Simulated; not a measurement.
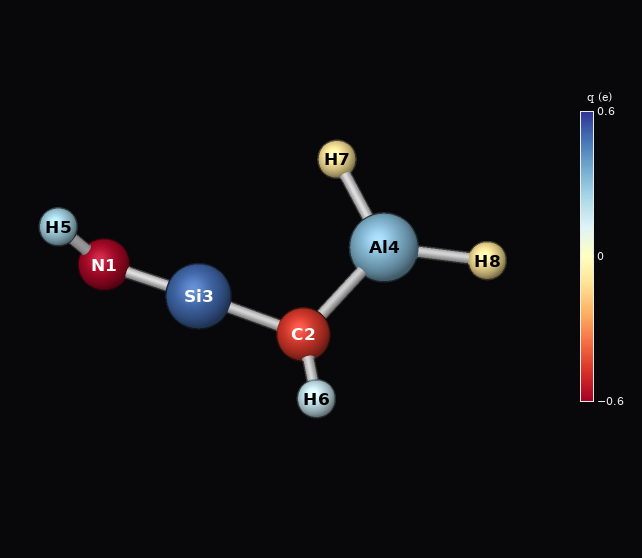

Atoms are coloured by their Mulliken charges. Computed geometry: PBE0-D4/def2-TZVP optimisation. No frequency run is at hand to confirm it as a minimum. Properties computed with RKS PBE0-D4/def2-TZVP.

List the Mulliken charges.

```
atom  value (e)
  N1      −0.58
  C2      −0.46
 Si3       0.50
 Al4       0.32
  H5       0.25
  H6       0.17
  H7      −0.09
  H8      −0.10
```

Mulliken values depend strongly on the basis set and can even reverse the polarity of a bond.

Timing: the PBE0-D4/def2-TZVP run behind this (8 atoms in its input) took 21 s on 2 threads of AMD EPYC 9R45. The host was shared, and the program was a development build.
